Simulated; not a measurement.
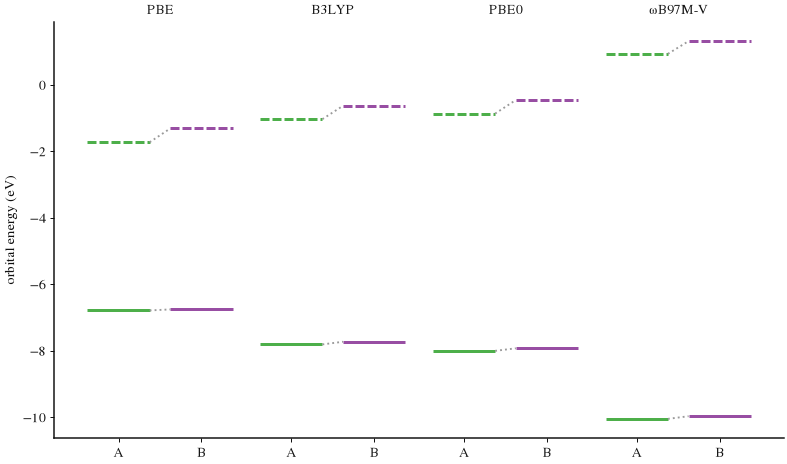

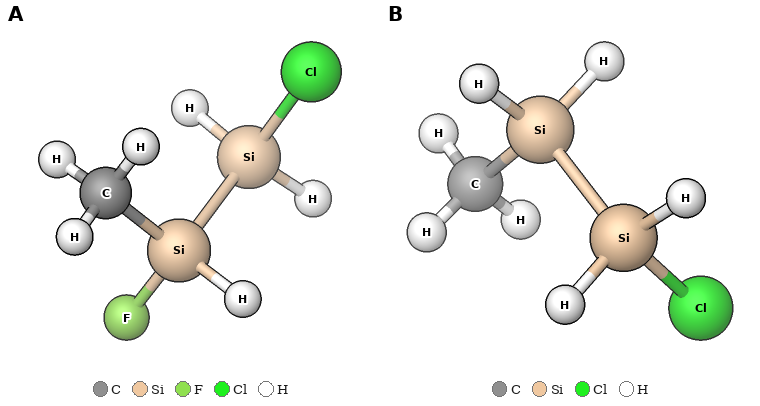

One change: A, CH₆ClFSi₂ (SMILES C[Si@@H](F)[SiH2]Cl), becomes B, CH₇ClSi₂ (SMILES C[SiH2][SiH2]Cl). F on Si is replaced by H. HOMO (solid) and LUMO (dashed) computed in def2-TZVPP at PBE0-D4/def2-TZVP geometries, both minima by their frequencies, gas phase. Empty levels above zero depend strongly on the basis.

> What does the change do to HOMO and LUMO?

PBE: the HOMO rises by 0.03 eV, the LUMO rises by 0.42 eV, and the separation goes from 5.06 to 5.45 eV. B3LYP: the HOMO rises by 0.08 eV, the LUMO rises by 0.40 eV, and the separation goes from 6.78 to 7.10 eV. PBE0: the HOMO rises by 0.08 eV, the LUMO rises by 0.41 eV, and the separation goes from 7.14 to 7.47 eV. ωB97M-V: the HOMO rises by 0.08 eV, the LUMO rises by 0.38 eV, and the separation goes from 10.98 to 11.28 eV.

> Do the functionals agree on the effect?

They agree on the direction for both levels; the HOMO shift lies between 0.03 and 0.08 eV and the LUMO shift between 0.38 and 0.42 eV, while the separations themselves differ by up to 5.9 eV between functionals.

Known limits of this run: one conformer of each flexible molecule.
